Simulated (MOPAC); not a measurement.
Single-point calculation, with input and output: C2H8S2Si

The run: single-point calculation of C2H8S2Si, SMILES [SiH3]SCCS. Method and program: PM7-, closed shell, COSMO solvent dmf (MOPAC 23.2.5).

The geometry comes from this level: GFN2-xTB.

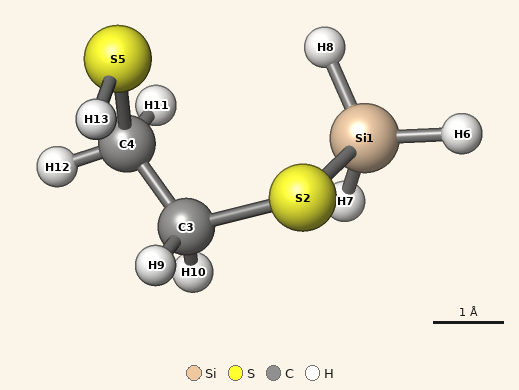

Figure 1. The input geometry (ball-and-stick view, seen at a tilt; atoms are numbered from 1 in the order of the input). Bond lengths as drawn: C–C 1.51 Å, C–H 1.09 Å, C–S 1.83 Å, H–S 1.33 Å, H–Si 1.45 to 1.46 Å and S–Si 2.14 Å.

**Results in brief**

| quantity | value |
| --- | --- |
| outcome | converged |
| total energy | −29.734435 hartree |
| dispersion energy | 0.000000 hartree |
| heat of formation | −11.59 kcal/mol |
| basis functions | 43 |
| largest force | 0.754 eV/Å |
| HOMO | −9.27 eV |
| LUMO | −0.82 eV |
| dipole moment | 3.62 D |
| hardware | 1 thread of Arm Neoverse N1, 16 GiB of memory available, shared host |
| wall time | 0.95 s |
| peak memory | 0.12 GiB |

Settings chosen away from the usual ones: converger; damp; itry; shift. MOPAC's energies along a path are heats of formation.

**The input (mopac_ase.py)**
```python
from ase.calculators.mopac import MOPAC
from ase.io import read

molecule = read("mol.xyz")
pm = MOPAC(label="job", method="PM7-", task="1SCF GRADIENTS ITRY=300 DAMP=0.2 CAMP-KING PL PRECISE SHIFT=5 EPS=37.2 AUX(PRECISION=6) THREADS=1")
molecule.calc = pm
e = molecule.get_potential_energy()
print(f"heat of formation: {e:.6f} eV")
print("forces (eV/A):")
for sym, f in zip(molecule.get_chemical_symbols(), molecule.get_forces()):
    print(f"{sym:2s} {f[0]:10.5f} {f[1]:10.5f} {f[2]:10.5f}")
print("dipole (e A):", molecule.get_dipole_moment().round(4))
homo, lumo = pm.get_homo_lumo_levels()
print(f"HOMO {homo:.3f} eV, LUMO {lumo:.3f} eV, gap {lumo - homo:.3f} eV")
```

**File mol.xyz**
```
13

Si    -1.625220     0.295040     1.517720
S      0.144690     1.312800     0.868050
C      0.352810     0.695260    -0.840100
C      0.670740    -0.782690    -0.938250
S      2.122610    -1.285280     0.048510
H     -1.962550     0.988450     2.744880
H     -2.610510     0.462740     0.452860
H     -1.342370    -1.120510     1.726460
H      1.168720     1.290640    -1.251600
H     -0.560460     0.914500    -1.395630
H     -0.149950    -1.390090    -0.556680
H      0.857850    -1.052580    -1.979870
H      2.933640    -0.328270    -0.396370
```

Launched with:
```bash
export ASE_MOPAC_COMMAND="mopac PREFIX.mop > /dev/null 2>&1"
python mopac_ase.py
```

**Log**
```
heat of formation: -0.502753 eV
forces (eV/A):
Si    0.36638    0.27538   -0.01999
S    -0.09560    0.14782    0.58224
C     0.24394   -0.39983    0.22882
C     0.03980    0.21790    0.45233
S     0.20918   -0.15837    0.15890
H    -0.29975   -0.06911    0.16274
H    -0.21769   -0.10580    0.21110
H    -0.18813   -0.00344    0.07364
H     0.33151    0.43104   -0.45587
H    -0.32385    0.22431   -0.64248
H    -0.46008   -0.52061   -0.20284
H    -0.08166   -0.18231   -0.53351
H     0.47595    0.14303   -0.01508
dipole (e A): [-0.4457 -0.0192 -0.6073]
HOMO -9.273 eV, LUMO -0.816 eV, gap 8.457 eV
```

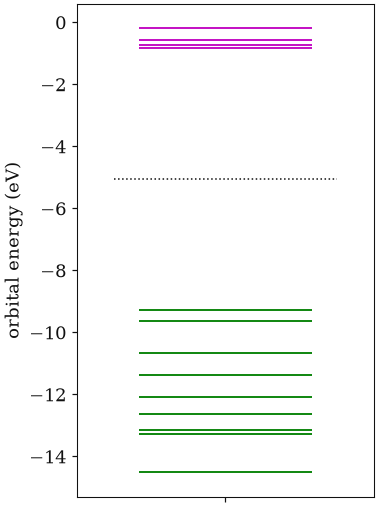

Figure 2. Orbital energies near the frontier; the dotted line parts filled from empty levels, and levels within 0.02 eV of each other stand side by side. Highest filled −9.27 eV, lowest empty −0.82 eV, 8.45 eV apart.
